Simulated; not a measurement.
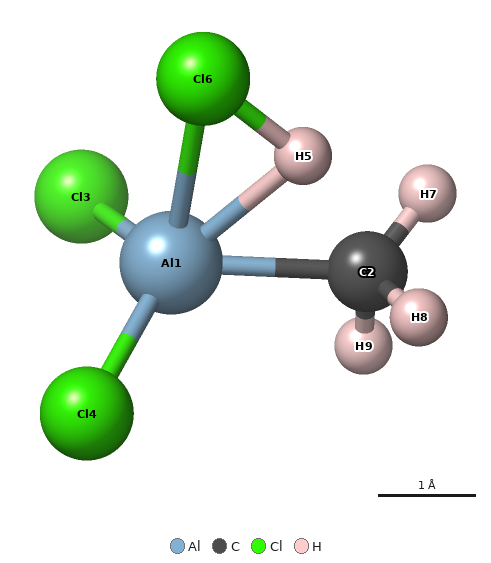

*The starting structure (ball-and-stick view, seen at an oblique angle; atoms are numbered from 1 in the order of the input). Sticks mark near contacts.*

**Molecular dynamics of CH$_{4}$AlCl$_{3}$ (part 1 of 3)**

System: CH$_{4}$AlCl$_{3}$.
Method: RKS B3LYP-D4/def2-SVP.

It belongs to a series of runs on one base structure; here: dynamics from the highest image of the converged band. Figures and captions count atoms from 1; the log counts them from 0 in places.

### Log
```
Engine: dft, aarch64-unknown-linux-gnu
Functional definition: B3LYP
  parameter a0 = 0.2
  parameter ax = 0.72
  parameter ac = 0.81
  exchange = (1 - a0 - ax)*slater_x + ax*b88_x + a0*exact_x
  correlation = (1 - ac)*vwn_rpa_c + ac*lyp_c
1066 factors; integrals over basis functions are off by at most 3.4e-4 eV
mean field evaluation 1: about -45252.8312 eV, gradient 4.7e1 eV
mean field evaluation 2: about -45249.2201 eV, gradient 5.7e1 eV
mean field evaluation 4: about -45258.3240 eV, gradient 2.3e0 eV
mean field evaluation 8: about -45258.3474 eV, gradient 7.5e-2 eV
mean field evaluation 16: about -45258.3474 eV, gradient 1.8e-5 eV
mean field -45258.34739371 eV, -1663.2135895091 hartree, gradient 1.8e-5 eV, S^2 0.000000; 0 other end points of the search recorded, 0 dependent functions left out
the calculation of the forces begins
reference -45258.34764652 eV, -1663.2135987997 hartree; 37, 37 occupied and 69, 69 virtual orbitals, 1066 factors
md step     0: t =     0.00 fs  T =   300.0 K  F+E_penalty+E_count = -45258.78260417 eV  E_kin = 0.271446 eV  conserved = -45258.51115818 eV  (25 SCF iters)
these checks for a lower state are left out or cut short: starts, cluster_reference, orbital_swaps, neighbouring_geometries, increment
1066 factors; integrals over basis functions are off by at most 3.3e-4 eV
mean field -45258.34478681 eV, -1663.2134937074 hartree, gradient 4.2e-6 eV, S^2 0.000000; 0 other end points of the search recorded, 0 dependent functions left out
the calculation of the forces begins
reference -45258.34503957 eV, -1663.2135029960 hartree; 37, 37 occupied and 69, 69 virtual orbitals, 1066 factors
md step     1: t =     0.50 fs  T =   297.0 K  F+E_penalty+E_count = -45258.77985623 eV  E_kin = 0.268748 eV  conserved = -45258.51110790 eV  (28 SCF iters, 3 dispersion substeps)
[... from here on the SCF iterations and repeated set-up lines of each step are left out, up to the last step ...]
md step     2: t =     1.00 fs  T =   288.3 K  F+E_penalty+E_count = -45258.77188655 eV  E_kin = 0.260897 eV  conserved = -45258.51098922 eV  (29 SCF iters, 3 dispersion substeps)
md step     3: t =     1.50 fs  T =   275.9 K  F+E_penalty+E_count = -45258.76049789 eV  E_kin = 0.249658 eV  conserved = -45258.51084012 eV  (28 SCF iters, 3 dispersion substeps)
md step     4: t =     2.00 fs  T =   262.2 K  F+E_penalty+E_count = -45258.74797064 eV  E_kin = 0.237259 eV  conserved = -45258.51071130 eV  (23 SCF iters, 3 dispersion substeps)
md step     5: t =     2.50 fs  T =   249.4 K  F+E_penalty+E_count = -45258.73628546 eV  E_kin = 0.225641 eV  conserved = -45258.51064471 eV  (24 SCF iters, 3 dispersion substeps)
md step     6: t =     3.00 fs  T =   238.5 K  F+E_penalty+E_count = -45258.72648162 eV  E_kin = 0.215828 eV  conserved = -45258.51065409 eV  (24 SCF iters, 3 dispersion substeps)
md step     7: t =     3.50 fs  T =   229.6 K  F+E_penalty+E_count = -45258.71844438 eV  E_kin = 0.207725 eV  conserved = -45258.51071952 eV  (24 SCF iters, 3 dispersion substeps)
md step     8: t =     4.00 fs  T =   221.5 K  F+E_penalty+E_count = -45258.71119760 eV  E_kin = 0.200397 eV  conserved = -45258.51080018 eV  (24 SCF iters, 3 dispersion substeps)
md step     9: t =     4.50 fs  T =   212.9 K  F+E_penalty+E_count = -45258.70351771 eV  E_kin = 0.192662 eV  conserved = -45258.51085530 eV  (24 SCF iters, 3 dispersion substeps)
md step    10: t =     5.00 fs  T =   203.0 K  F+E_penalty+E_count = -45258.69455964 eV  E_kin = 0.183699 eV  conserved = -45258.51086041 eV  (24 SCF iters, 3 dispersion substeps)
md step    11: t =     5.50 fs  T =   191.7 K  F+E_penalty+E_count = -45258.68424308 eV  E_kin = 0.173430 eV  conserved = -45258.51081283 eV  (23 SCF iters, 3 dispersion substeps)
md step    12: t =     6.00 fs  T =   179.7 K  F+E_penalty+E_count = -45258.67330497 eV  E_kin = 0.162577 eV  conserved = -45258.51072807 eV  (23 SCF iters, 3 dispersion substeps)
md step    13: t =     6.50 fs  T =   168.5 K  F+E_penalty+E_count = -45258.66306662 eV  E_kin = 0.152435 eV  conserved = -45258.51063164 eV  (24 SCF iters, 3 dispersion substeps)
md step    14: t =     7.00 fs  T =   159.7 K  F+E_penalty+E_count = -45258.65503647 eV  E_kin = 0.144486 eV  conserved = -45258.51055051 eV  (24 SCF iters, 3 dispersion substeps)
md step    15: t =     7.50 fs  T =   154.7 K  F+E_penalty+E_count = -45258.65048075 eV  E_kin = 0.139974 eV  conserved = -45258.51050709 eV  (23 SCF iters, 3 dispersion substeps)
md step    16: t =     8.00 fs  T =   154.2 K  F+E_penalty+E_count = -45258.65007066 eV  E_kin = 0.139557 eV  conserved = -45258.51051398 eV  (24 SCF iters, 3 dispersion substeps)
md step    17: t =     8.50 fs  T =   158.2 K  F+E_penalty+E_count = -45258.65368667 eV  E_kin = 0.143116 eV  conserved = -45258.51057040 eV  (25 SCF iters, 3 dispersion substeps)
md step    18: t =     9.00 fs  T =   165.5 K  F+E_penalty+E_count = -45258.66042779 eV  E_kin = 0.149765 eV  conserved = -45258.51066279 eV  (25 SCF iters, 3 dispersion substeps)
md step    19: t =     9.50 fs  T =   174.7 K  F+E_penalty+E_count = -45258.66882973 eV  E_kin = 0.158063 eV  conserved = -45258.51076665 eV  (24 SCF iters, 3 dispersion substeps)
md step    20: t =    10.00 fs  T =   183.9 K  F+E_penalty+E_count = -45258.67725726 eV  E_kin = 0.166406 eV  conserved = -45258.51085134 eV  (27 SCF iters, 3 dispersion substeps)
md step    21: t =    10.50 fs  T =   191.8 K  F+E_penalty+E_count = -45258.68438916 eV  E_kin = 0.173502 eV  conserved = -45258.51088744 eV  (28 SCF iters, 3 dispersion substeps)
md step    22: t =    11.00 fs  T =   197.6 K  F+E_penalty+E_count = -45258.68967234 eV  E_kin = 0.178815 eV  conserved = -45258.51085708 eV  (28 SCF iters, 3 dispersion substeps)
md step    23: t =    11.50 fs  T =   202.1 K  F+E_penalty+E_count = -45258.69359164 eV  E_kin = 0.182829 eV  conserved = -45258.51076272 eV  (28 SCF iters, 3 dispersion substeps)
md step    24: t =    12.00 fs  T =   206.7 K  F+E_penalty+E_count = -45258.69762186 eV  E_kin = 0.186992 eV  conserved = -45258.51063001 eV  (28 SCF iters, 3 dispersion substeps)
md step    25: t =    12.50 fs  T =   213.7 K  F+E_penalty+E_count = -45258.70382249 eV  E_kin = 0.193322 eV  conserved = -45258.51050087 eV  (28 SCF iters, 3 dispersion substeps)
md step    26: t =    13.00 fs  T =   225.2 K  F+E_penalty+E_count = -45258.71419315 eV  E_kin = 0.203778 eV  conserved = -45258.51041565 eV  (28 SCF iters, 3 dispersion substeps)
md step    27: t =    13.50 fs  T =   242.8 K  F+E_penalty+E_count = -45258.73006023 eV  E_kin = 0.219666 eV  conserved = -45258.51039384 eV  (28 SCF iters, 3 dispersion substeps)
md step    28: t =    14.00 fs  T =   266.8 K  F+E_penalty+E_count = -45258.75178628 eV  E_kin = 0.241362 eV  conserved = -45258.51042464 eV  (27 SCF iters, 3 dispersion substeps)
md step    29: t =    14.50 fs  T =   296.7 K  F+E_penalty+E_count = -45258.77894149 eV  E_kin = 0.268467 eV  conserved = -45258.51047431 eV  (28 SCF iters, 3 dispersion substeps)
md step    30: t =    15.00 fs  T =   331.9 K  F+E_penalty+E_count = -45258.81082907 eV  E_kin = 0.300324 eV  conserved = -45258.51050546 eV  (28 SCF iters, 3 dispersion substeps)
md step    31: t =    15.50 fs  T =   372.0 K  F+E_penalty+E_count = -45258.84707544 eV  E_kin = 0.336577 eV  conserved = -45258.51049890 eV  (28 SCF iters, 3 dispersion substeps)
md step    32: t =    16.00 fs  T =   417.2 K  F+E_penalty+E_count = -45258.88796569 eV  E_kin = 0.377499 eV  conserved = -45258.51046625 eV  (28 SCF iters, 3 dispersion substeps)
md step    33: t =    16.50 fs  T =   468.4 K  F+E_penalty+E_count = -45258.93431299 eV  E_kin = 0.423857 eV  conserved = -45258.51045620 eV  (27 SCF iters, 3 dispersion substeps)
md step    34: t =    17.00 fs  T =   526.3 K  F+E_penalty+E_count = -45258.98677800 eV  E_kin = 0.476224 eV  conserved = -45258.51055399 eV  (27 SCF iters, 3 dispersion substeps)
md step    35: t =    17.50 fs  T =   590.0 K  F+E_penalty+E_count = -45259.04467581 eV  E_kin = 0.533808 eV  conserved = -45258.51086762 eV  (28 SCF iters, 3 dispersion substeps)
md step    36: t =    18.00 fs  T =   655.4 K  F+E_penalty+E_count = -45259.10447826 eV  E_kin = 0.592981 eV  conserved = -45258.51149727 eV  (28 SCF iters, 3 dispersion substeps)
md step    37: t =    18.50 fs  T =   714.0 K  F+E_penalty+E_count = -45259.15853527 eV  E_kin = 0.646078 eV  conserved = -45258.51245729 eV  (28 SCF iters, 3 dispersion substeps)
md step    38: t =    19.00 fs  T =   753.4 K  F+E_penalty+E_count = -45259.19519680 eV  E_kin = 0.681656 eV  conserved = -45258.51354058 eV  (28 SCF iters, 3 dispersion substeps)
md step    39: t =    19.50 fs  T =   760.4 K  F+E_penalty+E_count = -45259.20223311 eV  E_kin = 0.688039 eV  conserved = -45258.51419400 eV  (28 SCF iters, 3 dispersion substeps)
md step    40: t =    20.00 fs  T =   730.9 K  F+E_penalty+E_count = -45259.17498708 eV  E_kin = 0.661330 eV  conserved = -45258.51365687 eV  (25 SCF iters, 3 dispersion substeps)
md step    41: t =    20.50 fs  T =   679.6 K  F+E_penalty+E_count = -45259.12660075 eV  E_kin = 0.614935 eV  conserved = -45258.51166534 eV  (29 SCF iters, 3 dispersion substeps)
md step    42: t =    21.00 fs  T =   641.8 K  F+E_penalty+E_count = -45259.09002794 eV  E_kin = 0.580689 eV  conserved = -45258.50933920 eV  (29 SCF iters, 3 dispersion substeps)
md step    43: t =    21.50 fs  T =   654.2 K  F+E_penalty+E_count = -45259.10065107 eV  E_kin = 0.591930 eV  conserved = -45258.50872096 eV  (28 SCF iters, 3 dispersion substeps)
md step    44: t =    22.00 fs  T =   726.2 K  F+E_penalty+E_count = -45259.16761406 eV  E_kin = 0.657049 eV  conserved = -45258.51056486 eV  (27 SCF iters, 3 dispersion substeps)
md step    45: t =    22.50 fs  T =   829.4 K  F+E_penalty+E_count = -45259.26373326 eV  E_kin = 0.750424 eV  conserved = -45258.51330955 eV  (28 SCF iters, 3 dispersion substeps)
md step    46: t =    23.00 fs  T =   919.8 K  F+E_penalty+E_count = -45259.34721713 eV  E_kin = 0.832272 eV  conserved = -45258.51494469 eV  (28 SCF iters, 3 dispersion substeps)
md step    47: t =    23.50 fs  T =   967.9 K  F+E_penalty+E_count = -45259.39066900 eV  E_kin = 0.875771 eV  conserved = -45258.51489753 eV  (28 SCF iters, 3 dispersion substeps)
md step    48: t =    24.00 fs  T =   969.5 K  F+E_penalty+E_count = -45259.39104896 eV  E_kin = 0.877211 eV  conserved = -45258.51383764 eV  (28 SCF iters, 3 dispersion substeps)
md step    49: t =    24.50 fs  T =   938.1 K  F+E_penalty+E_count = -45259.36139986 eV  E_kin = 0.848789 eV  conserved = -45258.51261124 eV  (28 SCF iters, 3 dispersion substeps)
md step    50: t =    25.00 fs  T =   892.0 K  F+E_penalty+E_count = -45259.31872293 eV  E_kin = 0.807059 eV  conserved = -45258.51166441 eV  (28 SCF iters, 3 dispersion substeps)
md step    51: t =    25.50 fs  T =   846.4 K  F+E_penalty+E_count = -45259.27691244 eV  E_kin = 0.765857 eV  conserved = -45258.51105523 eV  (28 SCF iters, 3 dispersion substeps)
md step    52: t =    26.00 fs  T =   811.9 K  F+E_penalty+E_count = -45259.24531152 eV  E_kin = 0.734643 eV  conserved = -45258.51066900 eV  (28 SCF iters, 3 dispersion substeps)
md step    53: t =    26.50 fs  T =   795.3 K  F+E_penalty+E_count = -45259.23002448 eV  E_kin = 0.719634 eV  conserved = -45258.51039043 eV  (28 SCF iters, 3 dispersion substeps)
md step    54: t =    27.00 fs  T =   801.6 K  F+E_penalty+E_count = -45259.23544353 eV  E_kin = 0.725269 eV  conserved = -45258.51017439 eV  (28 SCF iters, 3 dispersion substeps)
md step    55: t =    27.50 fs  T =   834.2 K  F+E_penalty+E_count = -45259.26485089 eV  E_kin = 0.754805 eV  conserved = -45258.51004577 eV  (28 SCF iters, 3 dispersion substeps)
md step    56: t =    28.00 fs  T =   895.1 K  F+E_penalty+E_count = -45259.32001612 eV  E_kin = 0.809942 eV  conserved = -45258.51007410 eV  (28 SCF iters, 3 dispersion substeps)
md step    57: t =    28.50 fs  T =   983.4 K  F+E_penalty+E_count = -45259.40015070 eV  E_kin = 0.889806 eV  conserved = -45258.51034441 eV  (28 SCF iters, 3 dispersion substeps)
md step    58: t =    29.00 fs  T =  1093.9 K  F+E_penalty+E_count = -45259.50067439 eV  E_kin = 0.989750 eV  conserved = -45258.51092450 eV  (25 SCF iters, 3 dispersion substeps)
md step    59: t =    29.50 fs  T =  1216.2 K  F+E_penalty+E_count = -45259.61229979 eV  E_kin = 1.100478 eV  conserved = -45258.51182222 eV  (27 SCF iters, 3 dispersion substeps)
md step    60: t =    30.00 fs  T =  1335.3 K  F+E_penalty+E_count = -45259.72110384 eV  E_kin = 1.208182 eV  conserved = -45258.51292217 eV  (27 SCF iters, 3 dispersion substeps)
md step    61: t =    30.50 fs  T =  1433.0 K  F+E_penalty+E_count = -45259.81049814 eV  E_kin = 1.296575 eV  conserved = -45258.51392329 eV  (27 SCF iters, 3 dispersion substeps)
md step    62: t =    31.00 fs  T =  1493.7 K  F+E_penalty+E_count = -45259.86590207 eV  E_kin = 1.351546 eV  conserved = -45258.51435565 eV  (27 SCF iters, 3 dispersion substeps)
md step    63: t =    31.50 fs  T =  1511.7 K  F+E_penalty+E_count = -45259.88164286 eV  E_kin = 1.367841 eV  conserved = -45258.51380191 eV  (27 SCF iters, 3 dispersion substeps)
md step    64: t =    32.00 fs  T =  1496.8 K  F+E_penalty+E_count = -45259.86666456 eV  E_kin = 1.354339 eV  conserved = -45258.51232526 eV  (27 SCF iters, 3 dispersion substeps)
md step    65: t =    32.50 fs  T =  1472.5 K  F+E_penalty+E_count = -45259.84307860 eV  E_kin = 1.332369 eV  conserved = -45258.51070917 eV  (27 SCF iters, 3 dispersion substeps)
md step    66: t =    33.00 fs  T =  1464.1 K  F+E_penalty+E_count = -45259.83471899 eV  E_kin = 1.324754 eV  conserved = -45258.50996473 eV  (28 SCF iters, 3 dispersion substeps)
md step    67: t =    33.50 fs  T =  1483.7 K  F+E_penalty+E_count = -45259.85285523 eV  E_kin = 1.342454 eV  conserved = -45258.51040166 eV  (28 SCF iters, 3 dispersion substeps)
md step    68: t =    34.00 fs  T =  1525.3 K  F+E_penalty+E_count = -45259.89158902 eV  E_kin = 1.380163 eV  conserved = -45258.51142584 eV  (28 SCF iters, 3 dispersion substeps)
md step    69: t =    34.50 fs  T =  1573.3 K  F+E_penalty+E_count = -45259.93581713 eV  E_kin = 1.423535 eV  conserved = -45258.51228192 eV  (28 SCF iters, 3 dispersion substeps)
md step    70: t =    35.00 fs  T =  1612.9 K  F+E_penalty+E_count = -45259.97205135 eV  E_kin = 1.459378 eV  conserved = -45258.51267299 eV  (28 SCF iters, 3 dispersion substeps)
md step    71: t =    35.50 fs  T =  1636.4 K  F+E_penalty+E_count = -45259.99333029 eV  E_kin = 1.480637 eV  conserved = -45258.51269366 eV  (28 SCF iters, 3 dispersion substeps)
md step    72: t =    36.00 fs  T =  1642.3 K  F+E_penalty+E_count = -45259.99846007 eV  E_kin = 1.485955 eV  conserved = -45258.51250509 eV  (27 SCF iters, 3 dispersion substeps)
md step    73: t =    36.50 fs  T =  1633.1 K  F+E_penalty+E_count = -45259.98985870 eV  E_kin = 1.477671 eV  conserved = -45258.51218777 eV  (28 SCF iters, 3 dispersion substeps)
md step    74: t =    37.00 fs  T =  1614.1 K  F+E_penalty+E_count = -45259.97227239 eV  E_kin = 1.460496 eV  conserved = -45258.51177659 eV  (28 SCF iters, 3 dispersion substeps)
md step    75: t =    37.50 fs  T =  1592.3 K  F+E_penalty+E_count = -45259.95208846 eV  E_kin = 1.440763 eV  conserved = -45258.51132554 eV  (28 SCF iters, 3 dispersion substeps)
md step    76: t =    38.00 fs  T =  1575.4 K  F+E_penalty+E_count = -45259.93639209 eV  E_kin = 1.425465 eV  conserved = -45258.51092677 eV  (28 SCF iters, 3 dispersion substeps)
md step    77: t =    38.50 fs  T =  1570.3 K  F+E_penalty+E_count = -45259.93148967 eV  E_kin = 1.420799 eV  conserved = -45258.51069101 eV  (25 SCF iters, 3 dispersion substeps)
md step    78: t =    39.00 fs  T =  1580.9 K  F+E_penalty+E_count = -45259.94117886 eV  E_kin = 1.430462 eV  conserved = -45258.51071724 eV  (28 SCF iters, 3 dispersion substeps)
md step    79: t =    39.50 fs  T =  1607.1 K  F+E_penalty+E_count = -45259.96522923 eV  E_kin = 1.454163 eV  conserved = -45258.51106658 eV  (28 SCF iters, 3 dispersion substeps)
md step    80: t =    40.00 fs  T =  1643.2 K  F+E_penalty+E_count = -45259.99852181 eV  E_kin = 1.486792 eV  conserved = -45258.51172938 eV  (28 SCF iters, 3 dispersion substeps)
md step    81: t =    40.50 fs  T =  1678.5 K  F+E_penalty+E_count = -45260.03136122 eV  E_kin = 1.518780 eV  conserved = -45258.51258145 eV  (28 SCF iters, 3 dispersion substeps)
md step    82: t =    41.00 fs  T =  1700.1 K  F+E_penalty+E_count = -45260.05161591 eV  E_kin = 1.538277 eV  conserved = -45258.51333918 eV  (27 SCF iters, 3 dispersion substeps)
md step    83: t =    41.50 fs  T =  1697.2 K  F+E_penalty+E_count = -45260.04922516 eV  E_kin = 1.535640 eV  conserved = -45258.51358503 eV  (27 SCF iters, 3 dispersion substeps)
md step    84: t =    42.00 fs  T =  1668.2 K  F+E_penalty+E_count = -45260.02239218 eV  E_kin = 1.509407 eV  conserved = -45258.51298530 eV  (28 SCF iters, 3 dispersion substeps)
md step    85: t =    42.50 fs  T =  1625.0 K  F+E_penalty+E_count = -45259.98199526 eV  E_kin = 1.470304 eV  conserved = -45258.51169083 eV  (28 SCF iters, 3 dispersion substeps)
md step    86: t =    43.00 fs  T =  1589.3 K  F+E_penalty+E_count = -45259.94857825 eV  E_kin = 1.438062 eV  conserved = -45258.51051635 eV  (28 SCF iters, 3 dispersion substeps)
md step    87: t =    43.50 fs  T =  1580.1 K  F+E_penalty+E_count = -45259.94009103 eV  E_kin = 1.429727 eV  conserved = -45258.51036391 eV  (28 SCF iters, 3 dispersion substeps)
md step    88: t =    44.00 fs  T =  1600.0 K  F+E_penalty+E_count = -45259.95900361 eV  E_kin = 1.447728 eV  conserved = -45258.51127582 eV  (28 SCF iters, 3 dispersion substeps)
md step    89: t =    44.50 fs  T =  1635.0 K  F+E_penalty+E_count = -45259.99172468 eV  E_kin = 1.479348 eV  conserved = -45258.51237659 eV  (27 SCF iters, 3 dispersion substeps)
md step    90: t =    45.00 fs  T =  1666.8 K  F+E_penalty+E_count = -45260.02099703 eV  E_kin = 1.508150 eV  conserved = -45258.51284675 eV  (27 SCF iters, 3 dispersion substeps)
md step    91: t =    45.50 fs  T =  1685.8 K  F+E_penalty+E_count = -45260.03798128 eV  E_kin = 1.525352 eV  conserved = -45258.51262935 eV  (28 SCF iters, 3 dispersion substeps)
md step    92: t =    46.00 fs  T =  1692.8 K  F+E_penalty+E_count = -45260.04387284 eV  E_kin = 1.531680 eV  conserved = -45258.51219301 eV  (28 SCF iters, 3 dispersion substeps)
md step    93: t =    46.50 fs  T =  1692.9 K  F+E_penalty+E_count = -45260.04371316 eV  E_kin = 1.531775 eV  conserved = -45258.51193831 eV  (28 SCF iters, 3 dispersion substeps)
md step    94: t =    47.00 fs  T =  1689.5 K  F+E_penalty+E_count = -45260.04060175 eV  E_kin = 1.528677 eV  conserved = -45258.51192449 eV  (28 SCF iters, 3 dispersion substeps)
md step    95: t =    47.50 fs  T =  1682.7 K  F+E_penalty+E_count = -45260.03453278 eV  E_kin = 1.522546 eV  conserved = -45258.51198727 eV  (25 SCF iters, 3 dispersion substeps)
md step    96: t =    48.00 fs  T =  1671.7 K  F+E_penalty+E_count = -45260.02451923 eV  E_kin = 1.512554 eV  conserved = -45258.51196554 eV  (28 SCF iters, 3 dispersion substeps)
md step    97: t =    48.50 fs  T =  1656.7 K  F+E_penalty+E_count = -45260.01085078 eV  E_kin = 1.499034 eV  conserved = -45258.51181697 eV  (28 SCF iters, 3 dispersion substeps)
md step    98: t =    49.00 fs  T =  1640.2 K  F+E_penalty+E_count = -45259.99572630 eV  E_kin = 1.484121 eV  conserved = -45258.51160533 eV  (28 SCF iters, 3 dispersion substeps)
md step    99: t =    49.50 fs  T =  1625.6 K  F+E_penalty+E_count = -45259.98233383 eV  E_kin = 1.470902 eV  conserved = -45258.51143229 eV  (28 SCF iters, 3 dispersion substeps)
md step   100: t =    50.00 fs  T =  1615.7 K  F+E_penalty+E_count = -45259.97327628 eV  E_kin = 1.461884 eV  conserved = -45258.51139248 eV  (28 SCF iters, 3 dispersion substeps)
md step   101: t =    50.50 fs  T =  1610.9 K  F+E_penalty+E_count = -45259.96913258 eV  E_kin = 1.457597 eV  conserved = -45258.51153515 eV  (28 SCF iters, 3 dispersion substeps)
md step   102: t =    51.00 fs  T =  1609.0 K  F+E_penalty+E_count = -45259.96773408 eV  E_kin = 1.455899 eV  conserved = -45258.51183556 eV  (28 SCF iters, 3 dispersion substeps)
md step   103: t =    51.50 fs  T =  1605.2 K  F+E_penalty+E_count = -45259.96458728 eV  E_kin = 1.452410 eV  conserved = -45258.51217747 eV  (28 SCF iters, 3 dispersion substeps)
md step   104: t =    52.00 fs  T =  1594.0 K  F+E_penalty+E_count = -45259.95468364 eV  E_kin = 1.442315 eV  conserved = -45258.51236894 eV  (28 SCF iters, 3 dispersion substeps)
md step   105: t =    52.50 fs  T =  1572.8 K  F+E_penalty+E_count = -45259.93536063 eV  E_kin = 1.423125 eV  conserved = -45258.51223562 eV  (28 SCF iters, 3 dispersion substeps)
md step   106: t =    53.00 fs  T =  1543.9 K  F+E_penalty+E_count = -45259.90874580 eV  E_kin = 1.396956 eV  conserved = -45258.51178965 eV  (28 SCF iters, 3 dispersion substeps)
md step   107: t =    53.50 fs  T =  1514.2 K  F+E_penalty+E_count = -45259.88141484 eV  E_kin = 1.370094 eV  conserved = -45258.51132074 eV  (28 SCF iters, 3 dispersion substeps)
```

Timing: the B3LYP-D4/def2-SVP dynamics run behind this (9 atoms in its input) took 10 min of wall time on 2 threads of Arm Neoverse V1, with a peak memory of 0.25 GiB. Command: `dft run input.yaml --threads 2 --pin off --max-ram 3072MiB --backend cpu --events-out ev --progress --plain --runs-dir out`. The host was shared, so the time is rough. The program was a development build.
